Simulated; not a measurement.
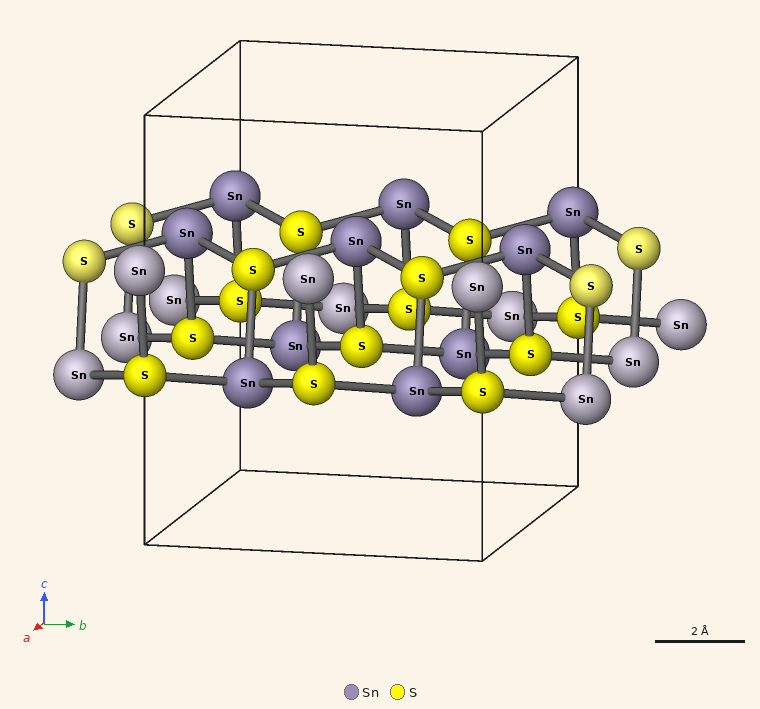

The structure (ball-and-stick view of the 2 × 2 repeat of the cell, with the vacuum cut short, seen slightly off an axis; neighbours outside the cell are drawn fainter). Near neighbours in the crystal (not all of them lie inside the picture): Sn has 3 S at 2.58 to 2.66 Å; S has 3 Sn at 2.58 to 2.66 Å.

SnS: single-point calculation

- system: SnS (slab, 4 atoms in the cell)
- method: DFT, PBEsol, plane waves, PAW, no spin polarisation

The geometry comes from this level: r2SCAN. It belongs to a series of runs on one base structure; here: drawn settings.

Input:
```yaml
crystal:
  lattice:
    - [4.4881978562, 0.0, 0.0]
    - [0.0, 3.9486441586, 0.0]
    - [0.0, 0.0, 28.6566153992]
  atoms:
    - { symbol: Sn, position: [0.1074839576, 0.0, 0.3827135156] }
    - { symbol: S, position: [0.4925160424, 0.5, 0.3683498885] }
    - { symbol: Sn, position: [0.6074839576, 0.5, 0.280309655] }
    - { symbol: S, position: [-0.0074839576, 0.0, 0.2946732821] }
  periodic: [true, true, false]
kpoints:
  mp_grid: { grid: [6, 6, 1] }
hamiltonian:
  xc: pbesol
scf:
  occupations: { method: fixed }
output:
  optics:
    e_range: [0, 30]
    de: 0.2
    sigma: 0.15
    scissors: 2.5
    scheme: gaussian
    bands: scf
    kdotp_interpolation: "off"
```

Run as:
```bash
dft run input.yaml --threads 4 --pin off --max-ram 5529MiB --backend cpu --events-out ev --progress --plain --runs-dir out
```

What the program printed:
```
Warning: crystal.periodic: the lattice vector that does not repeat stood 0.000° off the slab's normal, 28.657 Å along it as the deck builds it. The run solves the slab on a vector along the normal, 29.669 Å long, with every atom where it was (on the deck's vector they left 25.72 Å outside them, and the widest stretch free of ions among them is 2.11 Å). A fractional position that the run reports is one of the run's cell, which starts as this one, and not of the deck's: it goes into a deck with that cell's vectors. The slab on that cell runs as it stands in a deck that lists each atom with its symbol and moment, types crystal.periodic and leaves out crystal.checkpoint, crystal.saddle_side, crystal.structure_sha256, crystal.space_group, crystal.setting, crystal.reduce_to_primitive, crystal.supercell, crystal.defects and each atom's wyckoff. Where those keys changed the vectors of the plane, lay the indices of each lattice_plane and lattice_line anew on these rows. Along the normal they count this vector already. An outside_sphere can name other atoms there (type this run's as sites). In the order of the run's atom list the slab is: crystal.lattice: [[4.4881978562, 0.0, 0.0], [0.0, 3.9486441586, 0.0], [0.0, 0.0, 29.669096097214982]]; position: [0.10748395759999999, 0.0, 0.3696531228551455]; position: [0.4925160424, 0.5, 0.3557796655649902]; position: [0.6074839576, 0.5, 0.2707438726713169]; position: [-0.007483957599999999, 0.0, 0.2846173299614722];
crystal.periodic: the lattice vector that does not repeat stood 0.000° off the slab's normal, 28.657 Å along it as the deck builds it. The run solves the slab on a vector along the normal, 29.669 Å long, with every atom where it was (on the deck's vector they left 25.72 Å outside them, and the widest stretch free of ions among them is 2.11 Å). A fractional position that the run reports is one of the run's cell, which starts as this one, and not of the deck's: it goes into a deck with that cell's vectors. The slab on that cell runs as it stands in a deck that lists each atom with its symbol and moment, types crystal.periodic and leaves out crystal.checkpoint, crystal.saddle_side, crystal.structure_sha256, crystal.space_group, crystal.setting, crystal.reduce_to_primitive, crystal.supercell, crystal.defects and each atom's wyckoff. Where those keys changed the vectors of the plane, lay the indices of each lattice_plane and lattice_line anew on these rows. Along the normal they count this vector already. An outside_sphere can name other atoms there (type this run's as sites). In the order of the run's atom list the slab is: crystal.lattice: [[4.4881978562, 0.0, 0.0], [0.0, 3.9486441586, 0.0], [0.0, 0.0, 29.669096097214982]]; position: [0.10748395759999999, 0.0, 0.3696531228551455]; position: [0.4925160424, 0.5, 0.3557796655649902]; position: [0.6074839576, 0.5, 0.2707438726713169]; position: [-0.007483957599999999, 0.0, 0.2846173299614722];
Engine: dft, x86_64-unknown-linux-gnu
Pseudopotentials: kind: paw
Pseudopotential: Sn, paw, valence charge 14, recommended cutoff 420 eV (normal), Sn.paw
Pseudopotential: S, paw, valence charge 6, recommended cutoff 420 eV (normal), S.paw
Functional definition: PBEsol
  exchange = pbesol_x
  correlation = pbesol_c
Crystal: 4 atoms, lattice volume = 525.805 Å³
Basis set: ecut = 420 eV, 10289 PW (Γ)
Bands: 24, of which v1, the nominal top of the filled ones, is band 20 counted from 1 (19 counted from 0)
Symmetry: 4 space group operations
Space group: Pmn21 (ITA 31), of the structure as read, at distance tolerance 8.1e-5 Å
k-points: 16 of 36 (time reversal used)
Non-local potential: Sn, projectors of the file, l = 0: 2, l = 1: 2, l = 2: 2, l = 3: 2
Non-local potential: S, projectors of the file, l = 0: 2, l = 1: 2, l = 2: 2
PAW form: soft (Blöchl's): semilocal exchange-correlation on the pseudo side does not see the compensation charge
PAW frozen core: Sn, regenerated for the run's functional, and the local potential with it (the file was generated under x = pbe(κ = 0.804, μ = 0.2195149727645171), c = pbe(β = 0.06672455060314922))
PAW frozen core: S, regenerated for the run's functional, and the local potential with it (the file was generated under x = pbe(κ = 0.804, μ = 0.2195149727645171), c = pbe(β = 0.06672455060314922))
PAW one-centre angular grid: Sn, 590 points (default); XC on 64 Gauss nodes
PAW one-centre angular grid: S, 110 points (default); XC on 64 Gauss nodes
Initial density: superposition of atomic densities (neutral atoms: chi_scale 0, normalization atom), corrected by the library's trained network
Initial wavefunctions: pseudopotential atomic-orbital guess
Functional: x = pbesol(κ = 0.804, μ = 0.12345679012345678), c = pbesol(β = 0.046)
SCF iter   1: F=—  HF=-13670.853645 eV  |F-HF|=—  |Δ(HF+E_count)|=         —  Δρ=2.46e-3  dr2=6.78e-2  ethr=1.77e-3  ⟨swp⟩=7.8  Hψ=2033  notcnv=0  defer=30
preconditioner: auto → Resta (q_TF=auto, 1.776 Å⁻¹)  ε∞=1.4  [insulator: Δε(μ)=1.616 eV  Ē_g=15.932 eV  n_scr=52 (ndim 8)  ℏωp=10.2 eV  f_vac=0.759  ε∞_Penn≈1.4  vacuum switching on, ρ_ref=1.8e-2 e/Å³]
SCF iter   2: F=—  HF=-13670.840714 eV  |F-HF|=—  |Δ(HF+E_count)|=   1.29e-2  Δρ=1.06e-3  dr2=1.49e-2  ethr=1.69e-4  ⟨swp⟩=4.5  Hψ=962  notcnv=0  defer=32
SCF iter   3: F=—  HF=-13670.837211 eV  |F-HF|=—  |Δ(HF+E_count)|=   3.50e-3  Δρ=3.84e-4  dr2=5.93e-4  ethr=3.74e-5  ⟨swp⟩=3.2  Hψ=635  notcnv=0  defer=32
SCF iter   4: F=—  HF=-13670.837523 eV  |F-HF|=—  |Δ(HF+E_count)|=   3.13e-4  Δρ=1.23e-4  dr2=1.04e-4  ethr=1.48e-6  ⟨swp⟩=2.6  Hψ=776  notcnv=0  defer=32
SCF iter   5: F=—  HF=-13670.837511 eV  |F-HF|=—  |Δ(HF+E_count)|=   1.20e-5  Δρ=4.79e-5  dr2=1.18e-5  ethr=2.59e-7  ⟨swp⟩=3.0  Hψ=804  notcnv=0  defer=32
SCF iter   6: F=—  HF=-13670.837526 eV  |F-HF|=—  |Δ(HF+E_count)|=   1.45e-5  Δρ=2.15e-5  dr2=4.64e-6  ethr=2.94e-8  ⟨swp⟩=3.0  Hψ=831  notcnv=0  defer=31
SCF iter   7: F=—  HF=-13670.837525 eV  |F-HF|=—  |Δ(HF+E_count)|=   7.47e-7  Δρ=4.96e-6  dr2=2.02e-7  ethr=1.16e-8  ⟨swp⟩=2.2  Hψ=736  notcnv=0  defer=30
SCF iter   8: F=—  HF=-13670.837510 eV  |F-HF|=—  |Δ(HF+E_count)|=   1.56e-5  Δρ=1.40e-6  dr2=1.25e-8  ethr=5.04e-10  ⟨swp⟩=3.4  Hψ=928  notcnv=0  defer=31
SCF iter   9: F=—  HF=-13670.837510 eV  |F-HF|=—  |Δ(HF+E_count)|=   3.24e-9  Δρ=2.33e-7  dr2=3.97e-10  ethr=3.12e-11  ⟨swp⟩=2.9  Hψ=803  notcnv=0  defer=31
SCF iter  10: F=—  HF=-13670.837510 eV  |F-HF|=—  |Δ(HF+E_count)|=  1.95e-10  Δρ=7.53e-8  dr2=3.31e-11  ethr=1.00e-12  ⟨swp⟩=3.5  Hψ=861  notcnv=0  defer=31
SCF iter  11: F=-13670.837510 eV  HF=-13670.837510 eV  |F-HF|=4.18e-11  |Δ(HF+E_count)|=    0.00e0  Δρ=1.78e-8  dr2=3.15e-12  ethr=1.00e-12  ⟨swp⟩=10.9  Hψ=1860  notcnv=0
SCF 1 converged in 11 iterations: F = -13670.837510 eV  dr2 = 3.15e-12
  greatest PAW one-centre occupation: 0.992 electrons in one spin orbital (limit 2), on the Sn atom at site 2 (counted from 0), in its partial waves of l = 2
```

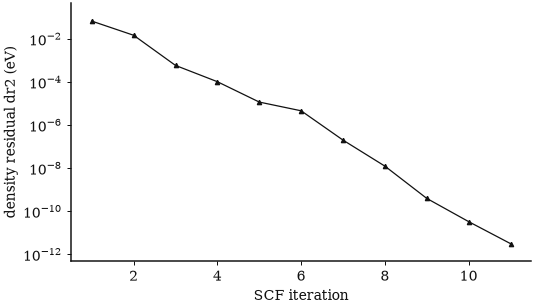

Convergence of the self-consistent field: density residual dr2 against the SCF iteration. The residual falls at every step.

```
NSCF: frozen V_eff on 1 k-points
NSCF: frozen V_eff on 1 k-points
NSCF: frozen V_eff on 1 k-points
NSCF: frozen V_eff on 1 k-points
SCF converged after 11 iterations
Free energy (F): -13670.837510 eV
Harris-Foulkes:  -13670.837510 eV  (|F-HF|=4.18e-11)
Internal energy: -13670.837510 eV  (E = F + TS)
E sigma→0 (E₀):  -13670.837510 eV
Fermi energy:    -4.814683 eV
--- Per-component energies (eV) ---
  E_band       = -706.867755
  E_kinetic    = 583.297540
  E_local      = -49367.090905  (includes V_loc(G=0)·N_el)
  E_nonlocal   = -4.303465
  E_hartree    = 24579.588539
  E_xc         = -950.418110
  E_vxc        = -367.387511  (∫ρ·V_xc dr)
  E_paw        = -9293.169567  (= ΣΔE_a)
  E_vpaw       = -710.560593  (= ΣTr[D̂ρ^β])
  E_aug_tail   = 0.000002  (compensation charges beyond the density's cutoff)
  E_ewald      = 20780.564878
  E_core_change = 0.693578  (= ΣΔE_core)
  E_smearing   = -0.000000  (= −TS)
  E_closure    = -0.000000  (closes the sum)
  Σ components = -13670.837510   (vs F -13670.837510, Δ=0.00e0)
--- Band table (eV; the first three rows and the last of 16) ---
  k-point 0: bands = ["-25.6275", "-25.6108", "-25.6025", "-25.5963", "-25.5777", "-25.5554", "-25.5393", "-25.5274", "-25.5267", "-25.5143", "-18.0948", "-16.5898", "-11.3883", "-9.0138", "-8.5666", "-7.9349", "-7.6150", "-6.3272", "-6.3185", "-4.8147", "-3.0558", "-1.7430 (-1.7430°)", "-1.1838", "-0.7946"]
  k-point 1: bands = ["-25.6219", "-25.6076", "-25.6032", "-25.5993", "-25.5750", "-25.5563", "-25.5411", "-25.5314", "-25.5241", "-25.5135", "-17.9239", "-16.5484", "-11.5847", "-9.5989", "-8.3865", "-7.9017", "-7.5779", "-6.4330", "-5.9637", "-4.9773", "-2.8072", "-1.8268", "-1.1253", "-1.0418"]
  k-point 2: bands = ["-25.6199", "-25.6166", "-25.5949", "-25.5907", "-25.5697", "-25.5594", "-25.5440", "-25.5392", "-25.5177", "-25.5119", "-17.4633", "-16.5658", "-11.9010", "-10.7589", "-7.9156", "-7.7777", "-7.0951", "-6.4707", "-5.5023", "-5.4239", "-3.1327", "-2.1031", "-1.7856", "-1.6983"]
  k-point 15: bands = ["-25.6310", "-25.6310", "-25.5870", "-25.5870", "-25.5590", "-25.5590", "-25.5417", "-25.5417", "-25.5126", "-25.5126", "-16.7042", "-16.7042", "-11.2516", "-11.2516", "-8.7582", "-8.7582", "-8.0226", "-8.0226", "-5.9853", "-5.9853", "-1.3934", "-1.3934", "-0.6228", "-0.6228"]
  ° read free of the cell's end (the report's vacuum.weakly_bound_levels)
```

Results in brief:

| quantity | value |
| --- | --- |
| outcome | converged |
| electrons treated | 40 |
| free energy | −13670.8375 eV |
| Fermi energy | −4.815 eV |
| gap on the k-point mesh | 1.68 eV |
| hardware | 4 threads of Intel Xeon (Emerald Rapids), 192 GiB of memory available, shared host |
| wall time | 4.6 s (CPU time 17 s) |
| peak memory | 0.79 GiB |

Settings chosen away from the usual ones: drawn settings.
